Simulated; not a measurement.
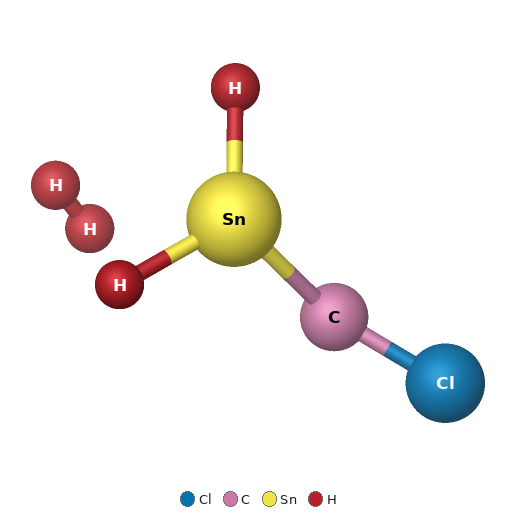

Charge +1, singlet. The geometry was computed by an optimisation with PBE0-D4/def2-TZVP. No frequency run is at hand to confirm it as a minimum. Level of theory: RKS PBE-D4/def2-TZVPP, core potentials on Sn.

What does the calculation give?

The species is CH₄ClSn⁺.
- dispersion correction: −11.6 kJ/mol

Timing: the PBE-D4/def2-TZVPP run behind this (7 atoms in its input) took 2.4 s (wall time) on 2 threads of Arm Neoverse V2. The host was shared with other jobs. The program was a development build.
